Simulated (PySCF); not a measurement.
```xyz
18

C    -1.3881   -2.8831   -0.2965
C    -1.6633   -1.6712   -0.7472
Si   -1.0300   -0.0978    0.0559
C     0.8287   -0.0135   -0.0411
C     2.0271    0.0523   -0.1447
C     3.4692    0.1719   -0.2431
F     3.8982    1.4123    0.1822
O    -1.7119    1.0500   -0.8686
C    -1.5346    2.4315   -0.8090
H    -1.7616   -3.7799   -0.7672
H    -0.7685   -3.0349    0.5724
H    -2.2899   -1.5699   -1.6242
H    -1.3703    0.0473    1.4780
H     3.9655   -0.5709    0.3939
H     3.7991    0.0614   -1.2841
H    -1.9872    2.8396    0.0981
H    -0.4731    2.6888   -0.8144
H    -2.0181    2.8724   -1.6815
```

Geometry: GFN2-xTB.

Theory: PBE0/pcSseg-1, SCF density, gas phase, non-relativistic (PySCF).

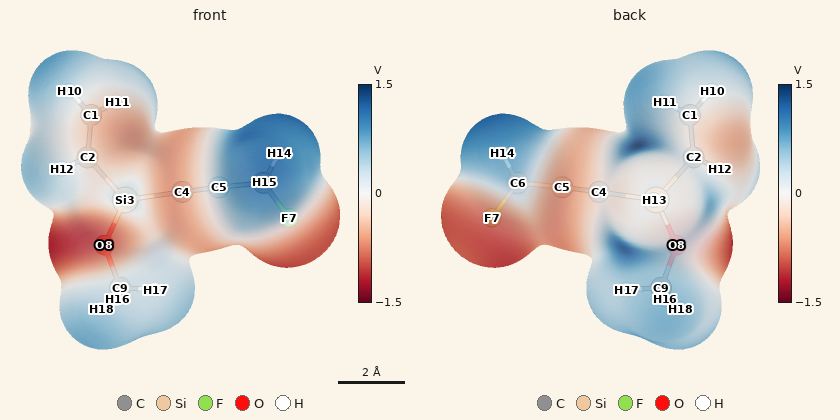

C$_{6}$H$_{9}$FOSi. The molecular electrostatic potential painted on the density surface at 0.002 e/bohr³, seen from the front and from behind; the colour scale runs from red (negative) to blue (positive).

Where is the surface potential most negative and most positive?

The most negative region (about −1.2 V, or −28 kcal/mol for a unit charge) lies over O8, the most positive (about +1.2 V, or +28 kcal/mol for a unit charge) over Si3. O8 is a likely acceptor of a hydrogen bond.

The PBE0/pcSseg-1 NMR shielding run behind this (18 atoms in its input) needed 2.1 min on one thread of Intel Xeon at 2.5 GHz, with a peak memory of 0.92 GiB. The host was shared with other jobs.
